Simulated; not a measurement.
# Mo wire along [111], 5 atoms a period: bands by functional and under strain

Wanted: the relaxed geometry and the bands of the Mo wire along [111], 5 atoms a period.

Calculated with an electronic-structure code; DFT PBE, plane waves, PAW; relaxation of a wire's period, in the first sound run; inputs show where later runs differ.

### 1. The starting structure

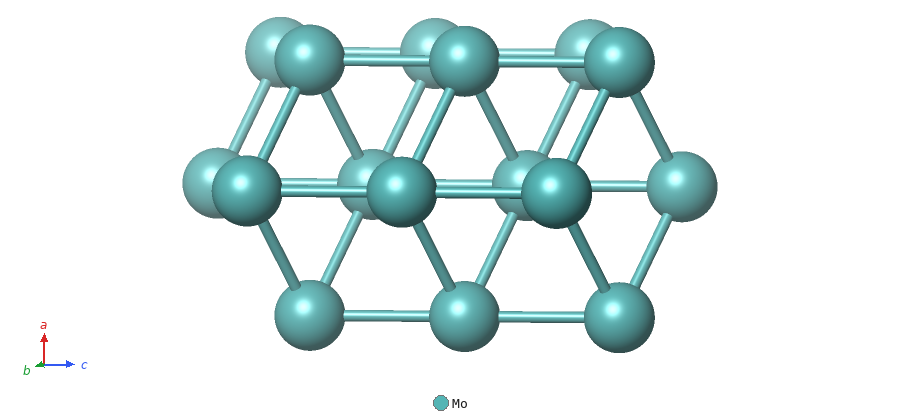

The starting structure, seen from the side, with the c axis across the page (molybdenum teal). 1×1×3 cells are drawn. Some periodic images of atoms are drawn too.

The cell holds 5 atoms: 5 Mo. Cell: a = 11.269 Å, b = 10.670 Å, c = 2.737 Å, α = 90.0°, β = 90.0°, γ = 90.0°. Vacuum lies along a and b. The structure's axis is c.

### 2. The relaxed wire

Band widths follow the bond lengths, so the wire is relaxed first. The atoms and the third cell vector are free; the box across stays fixed as vacuum. A Fermi-Dirac smearing is set since the result may be a metal. The pressure printed is a third of the stress's trace over the whole box, vacuum included; only the stress along the axis is relaxed.

input.yaml reads:

```yaml
crystal:
  lattice:
    - [11.269, 0.0, 0.0]
    - [0.0, 10.67, 0.0]
    - [0.0, 0.0, 2.736640276]
  atoms:
    - { symbol: Mo, position: [0.499996222, 0.439556195, 0.0] }
    - { symbol: Mo, position: [0.499996222, 0.681367741, 0.333333333] }
    - { symbol: Mo, position: [0.698279781, 0.318650422, 0.333333333] }
    - { symbol: Mo, position: [0.301712663, 0.560461968, 0.666666667] }
    - { symbol: Mo, position: [0.698279781, 0.560461968, 0.666666667] }
kpoints:
  mp_grid: { grid: [1, 1, 30] }
scf:
  occupations: { method: fermi_dirac, width: 0.05 }
hamiltonian:
  xc: pbe
relax:
  cell: { fix: [a, b, alpha, beta, gamma] }
  max_steps: 60
```

The run is started by

```sh
dft run input.yaml --threads 8 --pin off --max-ram 16384MiB --backend cpu --events-out ev --progress --plain --runs-dir out
```

Numbers of over 12 decimals in the logs are rounded to 6 here.

Log:

```text
Engine: dft, x86_64-unknown-linux-gnu
Pseudopotentials: kind: paw
Pseudopotential: Mo, paw, valence charge 14, recommended cutoff 420 eV (normal), Mo.paw
Functional definition: PBE
  parameter kappa = 0.804
  parameter beta = 0.066725
  exchange = pbe_x(kappa = kappa, mu = beta*pi^2/3)
  correlation = pbe_c(beta = beta)
Crystal: 5 atoms, lattice volume = 329.054 Å³
Basis set: ecut = 420 eV, 6491 PW (Γ), exchange–correlation on 160×144×40 points (8 copies of the dense FFT grid, shifted against one another)
Bands: 42, of which v1, the nominal top of the filled ones, is band 35 counted from 1 (34 counted from 0)
Symmetry: 1 space group operations
Space group: P1 (ITA 1), of the structure as read, at distance tolerance 6.9e-5 Å
k-points: 16 of 30 (time reversal used)
Non-local potential: Mo, projectors of the file, l = 0: 3, l = 1: 2, l = 2: 2, l = 3: 1
PAW form: soft (Blöchl's): semilocal exchange-correlation on the pseudo side does not see the compensation charge
PAW one-centre angular grid: Mo, 590 points (default); XC on 64 Gauss nodes
Initial density: superposition of atomic densities (neutral atoms: chi_scale 0, normalization atom), corrected by the library's trained network
Initial wavefunctions: pseudopotential atomic-orbital guess
Functional: x = pbe(κ = 0.804, μ = 0.219515), c = pbe(β = 0.066725)
SCF iter   1: F=—  HF=-24768.858702 eV  |F-HF|=—  |Δ(HF+E_count)|=         —  Δρ=7.00e-3  dr2=5.08e-1  ethr=1.77e-3  ⟨swp⟩=8.9  Hψ=3204  notcnv=0
preconditioner: auto → LDOS  [metal: Δε(μ)=0.044 eV  Ē_g=2.711 eV  σ=0.050 eV  W_gap=0.21  n_scr=44 (ndim 8)  ℏωp=11.2 eV  f_vac=0.559  D(μ)=6.54/eV (n_scr^D=36)  β→1.0]
SCF iter   2: F=—  HF=-24768.872786 eV  |F-HF|=—  |Δ(HF+E_count)|=   1.41e-2  Δρ=6.09e-3  dr2=4.49e-1  ethr=7.26e-4  ⟨swp⟩=2.7  Hψ=984  notcnv=0
SCF iter   3: F=—  HF=-24768.846306 eV  |F-HF|=—  |Δ(HF+E_count)|=   2.65e-2  Δρ=1.32e-3  dr2=1.66e-2  ethr=6.41e-4  ⟨swp⟩=2.2  Hψ=923  notcnv=0
SCF iter   4: F=—  HF=-24768.846483 eV  |F-HF|=—  |Δ(HF+E_count)|=   1.78e-4  Δρ=3.59e-4  dr2=1.18e-3  ethr=2.38e-5  ⟨swp⟩=1.9  Hψ=831  notcnv=0
SCF iter   5: F=—  HF=-24768.846505 eV  |F-HF|=—  |Δ(HF+E_count)|=   2.15e-5  Δρ=1.10e-4  dr2=8.40e-5  ethr=1.68e-6  ⟨swp⟩=2.0  Hψ=913  notcnv=0
SCF iter   6: F=—  HF=-24768.846392 eV  |F-HF|=—  |Δ(HF+E_count)|=   1.13e-4  Δρ=4.30e-5  dr2=1.68e-5  ethr=1.20e-7  ⟨swp⟩=2.1  Hψ=957  notcnv=0
SCF iter   7: F=—  HF=-24768.846396 eV  |F-HF|=—  |Δ(HF+E_count)|=   3.77e-6  Δρ=1.58e-5  dr2=1.96e-6  ethr=2.40e-8  ⟨swp⟩=2.1  Hψ=915  notcnv=0
SCF iter   8: F=—  HF=-24768.846396 eV  |F-HF|=—  |Δ(HF+E_count)|=   3.82e-7  Δρ=4.73e-6  dr2=1.44e-7  ethr=2.80e-9  ⟨swp⟩=2.1  Hψ=919  notcnv=0
SCF iter   9: F=-24768.846396 eV  HF=-24768.846396 eV  |F-HF|=8.53e-9  |Δ(HF+E_count)|=   8.31e-8  Δρ=1.66e-6  dr2=1.42e-8  ethr=1.43e-10  ⟨swp⟩=5.3  Hψ=2453  notcnv=0
SCF 1 converged in 9 iterations: F = -24768.846396 eV  dr2 = 1.42e-8
  greatest PAW one-centre occupation: 0.998 electrons in one spin orbital (limit 2), on the Mo atom at site 3 (counted from 0), in its partial waves of l = 0
relax step   1: F+E_penalty+E_count = -24768.84639601 eV  Δ(F+E_penalty+E_count) = +0.000e0 eV  max|allowed force component| = 2.912e0 eV/Å  Δτ_max = 0.0000 Å  P = -6.813 GPa  Ω = 329.054 Å³  fix = [a, b, alpha, beta, gamma]  reactions: a -6.707, b -5.503 GPa; alpha +0.068, beta -0.096, gamma -0.927 GPa/rad  (9 SCF iters, dr2 threshold 1.00e-7 eV, accepted)
Crystal: 5 atoms, lattice volume = 321.102 Å³
Basis set: ecut = 420 eV, 6315 PW (Γ), exchange–correlation on 160×144×40 points (8 copies of the dense FFT grid, shifted against one another)
Initial density: handed on by an earlier stage of this run
Initial wavefunctions: those handed on with the density
SCF iter   1: F=—  HF=-24770.502905 eV  |F-HF|=—  |Δ(HF+E_count)|=         —  Δρ=1.77e-2  dr2=2.90e0  ethr=3.10e-3  ⟨swp⟩=11.2  Hψ=3322  notcnv=0
preconditioner: auto → LDOS  [metal: Δε(μ)=0.027 eV  Ē_g=3.368 eV  σ=0.050 eV  W_gap=0.14  n_scr=44 (ndim 8)  ℏωp=11.4 eV  f_vac=0.588  D(μ)=5.90/eV (n_scr^D=32)  β→1.0]
SCF iter   2: F=—  HF=-24770.516377 eV  |F-HF|=—  |Δ(HF+E_count)|=   1.35e-2  Δρ=1.42e-2  dr2=2.74e0  ethr=3.10e-3  ⟨swp⟩=3.1  Hψ=1209  notcnv=0  defer=1
SCF iter   3: F=—  HF=-24770.292744 eV  |F-HF|=—  |Δ(HF+E_count)|=   2.24e-1  Δρ=2.52e-3  dr2=6.91e-2  ethr=3.10e-3  ⟨swp⟩=2.1  Hψ=1023  notcnv=0  defer=1
SCF iter   4: F=—  HF=-24770.286476 eV  |F-HF|=—  |Δ(HF+E_count)|=   6.27e-3  Δρ=7.65e-4  dr2=2.75e-3  ethr=9.87e-5  ⟨swp⟩=2.2  Hψ=1153  notcnv=0  defer=2
SCF iter   5: F=—  HF=-24770.286585 eV  |F-HF|=—  |Δ(HF+E_count)|=   1.09e-4  Δρ=2.50e-4  dr2=3.52e-4  ethr=3.93e-6  ⟨swp⟩=3.3  Hψ=1385  notcnv=0  defer=2
SCF iter   6: F=—  HF=-24770.286579 eV  |F-HF|=—  |Δ(HF+E_count)|=   5.37e-6  Δρ=8.90e-5  dr2=3.76e-5  ethr=5.02e-7  ⟨swp⟩=2.0  Hψ=914  notcnv=0  defer=2
SCF iter   7: F=—  HF=-24770.286601 eV  |F-HF|=—  |Δ(HF+E_count)|=   2.20e-5  Δρ=3.02e-5  dr2=4.63e-6  ethr=5.37e-8  ⟨swp⟩=2.0  Hψ=920  notcnv=0  defer=2
SCF iter   8: F=-24770.286603 eV  HF=-24770.286603 eV  |F-HF|=2.81e-8  |Δ(HF+E_count)|=   2.01e-6  Δρ=9.79e-6  dr2=4.16e-7  ethr=7.14e-10  ⟨swp⟩=4.1  Hψ=3064  notcnv=0
SCF 2 converged in 8 iterations: F = -24770.286603 eV  dr2 = 4.16e-7
  greatest PAW one-centre occupation: 0.999 electrons in one spin orbital (limit 2), on the Mo atom at site 2 (counted from 0), in its partial waves of l = 0
relax step   2: F+E_penalty+E_count = -24770.28660337 eV  Δ(F+E_penalty+E_count) = -1.440e0 eV  max|allowed force component| = 9.752e-1 eV/Å  Δτ_max = 0.1950 Å  P = -0.707 GPa  Ω = 321.102 Å³  energy of the carried Pulay correction = +4.589e-4 eV  fix = [a, b, alpha, beta, gamma]  reactions: a -0.776, b +0.011 GPa; alpha +0.250, beta -0.406, gamma -0.628 GPa/rad  (8 SCF iters, dr2 threshold 5.00e-7 eV, accepted)
Crystal: 5 atoms, lattice volume = 317.799 Å³
Basis set: ecut = 420 eV, 6231 PW (Γ), exchange–correlation on 160×144×40 points (8 copies of the dense FFT grid, shifted against one another)
iter 1 solved again at ethr=1.48e-3 eV; its pass at ethr=3.10e-3 eV (dr2=1.04e0 eV) is discarded
SCF iter   1: F=—  HF=-24770.478587 eV  |F-HF|=—  |Δ(HF+E_count)|=         —  Δρ=1.42e-2  dr2=1.08e0  ethr=1.48e-3  ⟨swp⟩=1.3  Hψ=3827  notcnv=0
preconditioner: auto → LDOS  [metal: Δε(μ)=0.010 eV  Ē_g=3.421 eV  σ=0.050 eV  W_gap=0.05  n_scr=44 (ndim 8)  ℏωp=11.4 eV  f_vac=0.593  D(μ)=5.28/eV (n_scr^D=26)  β→1.0]
SCF iter   2: F=—  HF=-24770.475064 eV  |F-HF|=—  |Δ(HF+E_count)|=   3.52e-3  Δρ=1.08e-2  dr2=1.11e0  ethr=1.48e-3  ⟨swp⟩=3.1  Hψ=1255  notcnv=0
[...]
relax step  31: F+E_penalty+E_count = -24770.47244779 eV  Δ(F+E_penalty+E_count) = -4.138e-5 eV  max|allowed force component| = 4.937e-2 eV/Å  Δτ_max = 0.0983 Å  P = -0.145 GPa  Ω = 316.812 Å³  energy of the carried Pulay correction = +7.111e-4 eV  fix = [a, b, alpha, beta, gamma]  reactions: a -0.286, b -0.075 GPa; alpha +0.037, beta +0.033, gamma +0.029 GPa/rad  (10 SCF iters, dr2 threshold 1.46e-8 eV, accepted)
relax step  32: F+E_penalty+E_count = -24770.47275063 eV  Δ(F+E_penalty+E_count) = -3.028e-4 eV  max|allowed force component| = 2.302e-2 eV/Å  Δτ_max = 0.0226 Å  P = -0.075 GPa  Ω = 316.816 Å³  energy of the carried Pulay correction = +7.109e-4 eV  fix = [a, b, alpha, beta, gamma]  reactions: a -0.218, b -0.008 GPa; alpha -0.010, beta +0.029, gamma -0.004 GPa/rad  (7 SCF iters, dr2 threshold 1.52e-7 eV, accepted)
relax step  33: F+E_penalty+E_count = -24770.47282445 eV  Δ(F+E_penalty+E_count) = -7.382e-5 eV  max|allowed force component| = 9.056e-3 eV/Å  Δτ_max = 0.0043 Å  P = -0.055 GPa  Ω = 316.869 Å³  energy of the carried Pulay correction = +7.078e-4 eV  fix = [a, b, alpha, beta, gamma]  reactions: a -0.168, b -0.000 GPa; alpha -0.003, beta +0.045, gamma +0.003 GPa/rad  (7 SCF iters, dr2 threshold 3.31e-8 eV, accepted)
relax step  34: F+E_penalty+E_count = -24770.47291939 eV  Δ(F+E_penalty+E_count) = -9.494e-5 eV  max|allowed force component| = 2.377e-2 eV/Å  Δτ_max = 0.0428 Å  P = -0.087 GPa  Ω = 316.900 Å³  energy of the carried Pulay correction = +7.059e-4 eV  fix = [a, b, alpha, beta, gamma]  reactions: a -0.203, b -0.031 GPa; alpha +0.002, beta +0.047, gamma +0.007 GPa/rad  (13 SCF iters, accepted)
relax step  35: F+E_penalty+E_count = -24770.47298054 eV  Δ(F+E_penalty+E_count) = -6.114e-5 eV  max|allowed force component| = 1.422e-2 eV/Å  Δτ_max = 0.0182 Å  P = -0.072 GPa  Ω = 316.919 Å³  energy of the carried Pulay correction = +7.048e-4 eV  fix = [a, b, alpha, beta, gamma]  reactions: a -0.190, b -0.011 GPa; alpha +0.003, beta +0.034, gamma +0.009 GPa/rad  (8 SCF iters, dr2 threshold 3.53e-8 eV, accepted)
relax step  36: F+E_penalty+E_count = -24770.47301108 eV  Δ(F+E_penalty+E_count) = -3.054e-5 eV  max|allowed force component| = 7.998e-3 eV/Å  Δτ_max = 0.0186 Å  P = -0.061 GPa  Ω = 316.941 Å³  energy of the carried Pulay correction = +7.035e-4 eV  fix = [a, b, alpha, beta, gamma]  reactions: a -0.171, b -0.003 GPa; alpha -0.006, beta +0.035, gamma +0.002 GPa/rad  (8 SCF iters, dr2 threshold 1.26e-8 eV, accepted)
Basis set: ecut = 420 eV, 6207 PW (Γ), exchange–correlation on 160×144×36 points (8 copies of the dense FFT grid, shifted against one another)
Initial wavefunctions: pseudopotential atomic-orbital guess (no wavefunctions were taken with the density)
iter 1 solved again at ethr=1.22e-6 eV; its pass at ethr=3.10e-3 eV (dr2=8.57e-4 eV) is discarded
SCF iter   1: F=—  HF=-24770.472150 eV  |F-HF|=—  |Δ(HF+E_count)|=         —  Δρ=5.16e-5  dr2=1.19e-6  ethr=1.22e-6  ⟨swp⟩=3.6  Hψ=4898  notcnv=0
eigensolver tolerance schedule: the retry pair's looser diagonalisation over-reported the residual by 716.76 of it (diagonalisation noise at 0.39 of the residual, at the tolerance the schedule requests for it); recorded, not acted on — ethr = c·dr2/N_el stays at c = 1.0e-1
preconditioner: auto → LDOS  [metal: Δε(μ)=0.046 eV  Ē_g=3.376 eV  σ=0.050 eV  W_gap=0.23  n_scr=44 (ndim 8)  ℏωp=11.4 eV  f_vac=0.587  D(μ)=4.74/eV (n_scr^D=24)  β→1.0]
SCF iter   2: F=—  HF=-24770.472195 eV  |F-HF|=—  |Δ(HF+E_count)|=   4.51e-5  Δρ=9.32e-6  dr2=2.51e-7  ethr=1.71e-9  ⟨swp⟩=3.4  Hψ=1521  notcnv=0
SCF iter   3: F=—  HF=-24770.472195 eV  |F-HF|=—  |Δ(HF+E_count)|=   5.09e-8  Δρ=4.03e-6  dr2=1.62e-7  ethr=3.59e-10  ⟨swp⟩=2.1  Hψ=1232  notcnv=0
SCF iter   4: F=—  HF=-24770.472195 eV  |F-HF|=—  |Δ(HF+E_count)|=   1.64e-8  Δρ=1.47e-6  dr2=9.01e-9  ethr=2.32e-10  ⟨swp⟩=2.0  Hψ=907  notcnv=0
SCF iter   5: F=—  HF=-24770.472195 eV  |F-HF|=—  |Δ(HF+E_count)|=   2.44e-9  Δρ=3.95e-7  dr2=4.41e-10  ethr=1.29e-11  ⟨swp⟩=3.2  Hψ=1489  notcnv=0
SCF iter   6: F=—  HF=-24770.472195 eV  |F-HF|=—  |Δ(HF+E_count)|=  2.18e-11  Δρ=1.54e-7  dr2=1.50e-10  ethr=1.00e-12  ⟨swp⟩=2.5  Hψ=1131  notcnv=0
SCF iter   7: F=-24770.472195 eV  HF=-24770.472195 eV  |F-HF|=2.91e-11  |Δ(HF+E_count)|=  1.46e-11  Δρ=4.32e-8  dr2=1.92e-11  ethr=1.00e-12  ⟨swp⟩=3.9  Hψ=2704  notcnv=0
SCF 37 converged in 7 iterations: F = -24770.472195 eV  dr2 = 1.92e-11
relax step  37: F+E_penalty+E_count = -24770.47219524 eV  Δ(F+E_penalty+E_count) = +8.158e-4 eV  max|allowed force component| = 7.917e-3 eV/Å  Δτ_max = 0.0000 Å  P = -0.059 GPa  Ω = 316.941 Å³  fix = [a, b, alpha, beta, gamma]  reactions: a -0.169, b -0.001 GPa; alpha -0.006, beta +0.035, gamma +0.002 GPa/rad  stress off target by 7.52e-3 GPa on what of the cell is left free  SCF on the basis re-selected at this cell (its energy is not comparable with the rows above)  (7 SCF iters)
basis re-selected at this cell: Δ(F+E_penalty+E_count) = +8.158e-4 eV, ΔP = +0.002 GPa vs the last step (what re-selecting the basis moved, of the pressure what is left beyond the Pulay correction that the steps carried, after the strain that the cell walked since its last selection, with what the two solves' SCF thresholds leave and, on support functions, any second-order correction that the steps lacked; it is no measure of the basis error at this ecutwfc). The dense FFT grid was sized anew with the basis: this SCF ran on 80×72×18 points, the steps before it on 80×72×20, so part of this shift can come from that change (see relax.cell in the input reference). [rest of the remark cut]
SCF converged after 7 iterations
Free energy (F): -24770.472195 eV
Harris-Foulkes:  -24770.472195 eV  (|F-HF|=2.91e-11)
Internal energy: -24770.431610 eV  (E = F + TS)
E sigma→0 (E₀):  -24770.451903 eV
Entropy (-TS):   -0.040585 eV (-8.117 meV/atom)
Fermi energy:    2.170548 eV
--- Per-component energies (eV) ---
  E_band       = -1569.577470
  E_kinetic    = 2205.626578
  E_local      = -25731.529420  (includes V_loc(G=0)·N_el)
  E_nonlocal   = 727.983457
  E_hartree    = 11544.264822
  E_xc         = -909.406952
  E_vxc        = -1133.935289  (∫ρ·V_xc dr)
  E_paw        = -16010.764283  (= ΣΔE_a)
  E_vpaw       = -726.252289  (= ΣTr[D̂ρ^β])
  E_aug_tail   = 0.000224  (compensation charges beyond the density's cutoff)
  E_ewald      = 3403.393964
  E_smearing   = -0.040585  (= −TS)
  E_closure    = -0.000000  (closes the sum)
  Σ components = -24770.472195   (vs F -24770.472195, Δ=0.00e0)
--- Forces (eV/Å), atoms counted from 1 ---
  atom   1  Mo    -0.00162197    -0.00035630    -0.00097769
  atom   2  Mo    -0.00426743    -0.00791860     0.00376885
  atom   3  Mo    -0.00214869     0.00441372    -0.00045784
  atom   4  Mo     0.00589013     0.00755255    -0.00438025
  atom   5  Mo     0.00214735    -0.00369920     0.00204694
  max |Σ_I F_I| component: 7.83e-6 eV/Å
--- Stress (GPa, compression-positive) ---
       -0.168626      -0.001873      -0.035165
       -0.001873      -0.000891       0.005842
       -0.035165       0.005842      -0.007517
  P = ⅓ Tr σ = -0.0590 GPa (-0.590 kbar)
--- Relaxed structure (36 steps of the walk, 33 accepted, 1 SCFs on fresh bases) ---
  F+E_penalty+E_count = -24770.47219524 eV   max|allowed force component| = 7.917e-3 eV/Å   (the final SCF, on the basis selected at the relaxed cell)
  cell:  # Å, volume = 316.9410 Å³
    - [11.269, 0, 0]
    - [0, 10.67, 0]
    - [0, 0, 2.635898]
  atoms:
    - { symbol: Mo, position: [0.539031, 0.427819, 2.7379624564982404e-5] }
    - { symbol: Mo, position: [0.428189, 0.627220, 0.346902] }
    - { symbol: Mo, position: [0.748576, 0.438358, 0.366358] }
    - { symbol: Mo, position: [0.329671, 0.441724, 0.633909] }
    - { symbol: Mo, position: [0.652798, 0.625377, 0.652804] }
```

Elapsed: 1.9 min, on 8 threads of Intel Xeon Platinum 8259CL at 2.50GHz (Skylake/Cascade Lake), shared host; peak memory 1 GiB; 13 min of CPU time.

Step by step (22 of 37):

```
step  energy less that of the first step (eV)  largest force component (eV/Å)  pressure (GPa)  volume (Å³)
   1                                   0.0000                          2.9115           -6.81       329.05
   3                                  -1.5349                          0.4208            0.70       317.80
   4                                  -1.6056                          0.1023           -0.04       317.42
   6                                  -1.6073                          0.0517            0.02       317.11
   8                                  -1.6023                          0.2497           -0.09       317.57
  10                                  -1.6092                          0.0821           -0.09       317.34
  11                                  -1.6092                          0.1661           -0.30       317.42
  13                                  -1.6138                          0.0181           -0.01       316.79
  15                                  -1.6154                          0.0287           -0.01       316.64
  16                                  -1.6161                          0.0682           -0.08       316.74
  18                                  -1.6182                          0.1034           -0.20       316.80
  20                                  -1.6197                          0.2111           -0.41       317.26
  22                                  -1.6224                          0.0929           -0.15       317.20
  23                                  -1.6231                          0.0792           -0.24       317.23
  25                                  -1.6242                          0.0288           -0.10       317.11
  27                                  -1.6251                          0.0245           -0.08       316.94
  28                                  -1.6255                          0.0154           -0.06       316.86
  30                                  -1.6260                          0.0153           -0.03       316.78
  32                                  -1.6264                          0.0230           -0.07       316.82
  34                                  -1.6265                          0.0238           -0.09       316.90
  35                                  -1.6266                          0.0142           -0.07       316.92
 37*                                  -1.6258                          0.0079           -0.06       316.94
```

Relaxation steps marked * repeat the geometry before them on a plane-wave basis chosen anew for their cell, so energy and pressure can jump there. Other such steps can lie between the rows shown. Relaxation steps 8, 20, 29 were tried and not accepted.

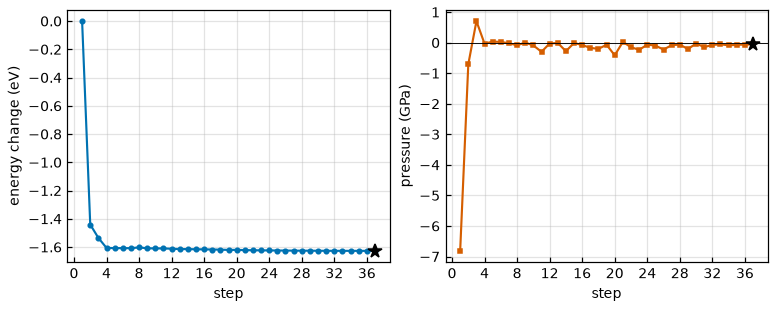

Energy and pressure along the relaxation. Stars mark steps on a basis chosen anew.

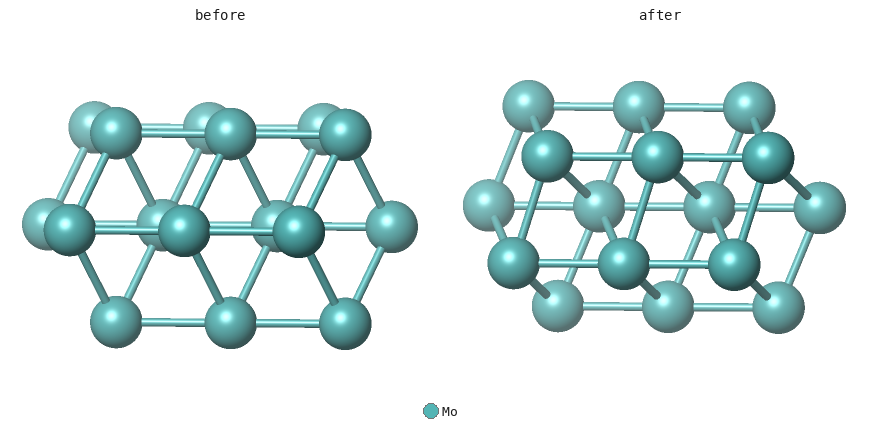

Before and after, at one scale.

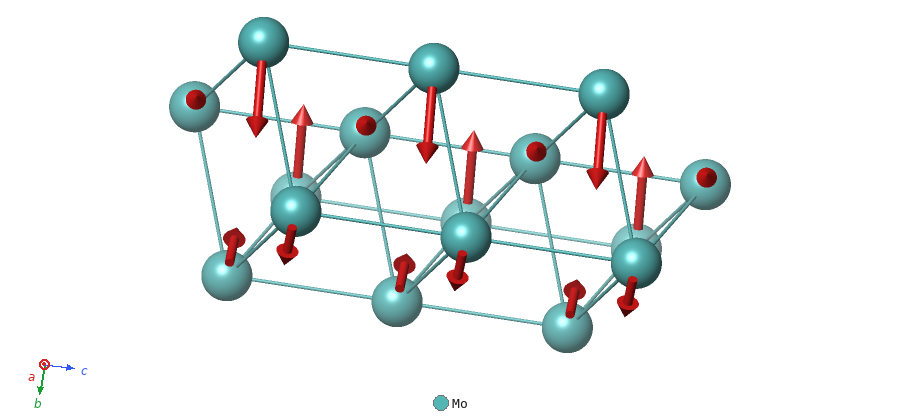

Displacements in the relaxation, scaled, measured against the changing cell; the longest in the cell stands for 1.40 Å. 1×1×3 cells are drawn. Some periodic images of atoms are drawn too.

```csv
cell as run,before,after,change
c (Å),2.737,2.636,-3.7 %
```

The atoms that moved most (Å, along periodic axes as changes of fractional coordinates times the final cell, across vacuum about the mean position):

```
atom      dx      dy      dz  length
 Mo3   0.567   1.277   0.087   1.400
 Mo4   0.315  -1.267  -0.086   1.308
 Mo2  -0.809  -0.578   0.036   0.995
 Mo5  -0.513   0.693  -0.037   0.862
 Mo1   0.440  -0.125   0.000   0.457
```

The relaxed structure:

```xyz
5
Lattice="11.2690 0.0000 0.0000 0.0000 10.6700 0.0000 0.0000 0.0000 2.6359" Properties=species:S:1:pos:R:3
Mo    6.0743    4.5648    0.0001
Mo    4.8253    6.6924    0.9144
Mo    8.4357    4.6773    0.9657
Mo    3.7151    4.7132    1.6709
Mo    7.3564    6.6728    1.7207
```

Numbers from this step:

* energy at zero smearing: -24770.4519 eV
* cell length along the wire: 2.636 Å

The cell's length comes to 2.636 Å with spin left out.

[end of part 1 of 3]

[Logs are printed without paths, hosts, clocks, repeated set-up lines and the standing remarks that a program may print on its own settings, such as how far it seeks lower states.]

[Hosts, paths, dates, database ids (printed as entryN), source tags and the programs' standing remarks are cut or masked in the printed files.]
